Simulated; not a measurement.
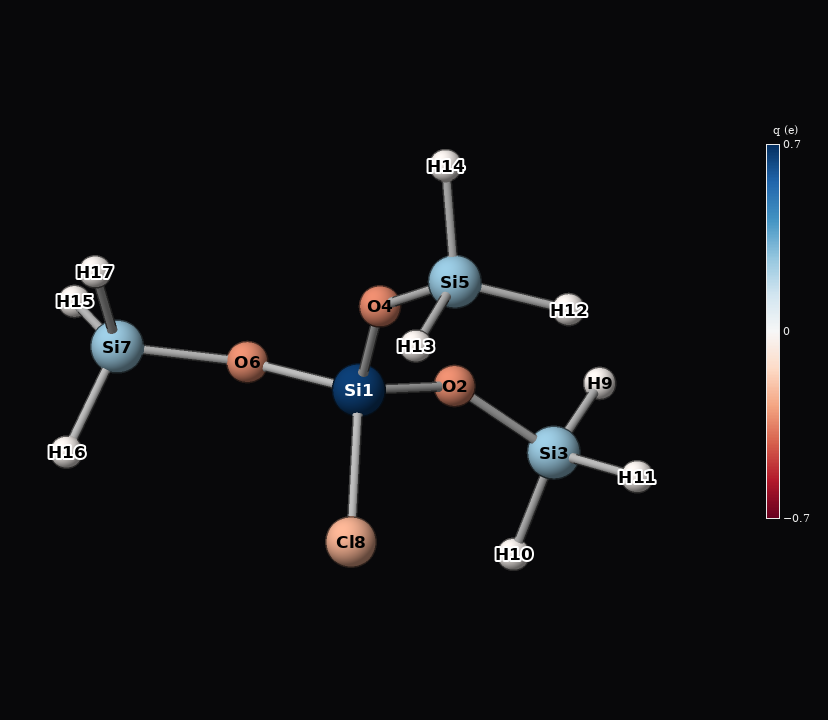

Atoms are coloured by their Mulliken charges. The computed structure is the end point of a PBE0-D4/def2-TZVP optimisation. Method: RKS PBE0-D4/def2-TZVP.

List the Mulliken charges.

| atom | value (e) |
| --- | --- |
| Si1 | 0.66 |
| O2 | −0.33 |
| Si3 | 0.26 |
| O4 | −0.33 |
| Si5 | 0.27 |
| O6 | −0.32 |
| Si7 | 0.26 |
| Cl8 | −0.24 |
| H9 | −0.03 |
| H10 | −0.02 |
| H11 | −0.03 |
| H12 | −0.03 |
| H13 | −0.02 |
| H14 | −0.02 |
| H15 | −0.02 |
| H16 | −0.02 |
| H17 | −0.03 |

Mulliken values depend strongly on the basis set and can even reverse the polarity of a bond.

Timing: the PBE0-D4/def2-TZVP vibrational analysis behind this took 5 min (wall time) on one NVIDIA H100 GPU, with 4 threads of AMD EPYC 7R13. Shared host and GPU; development build.
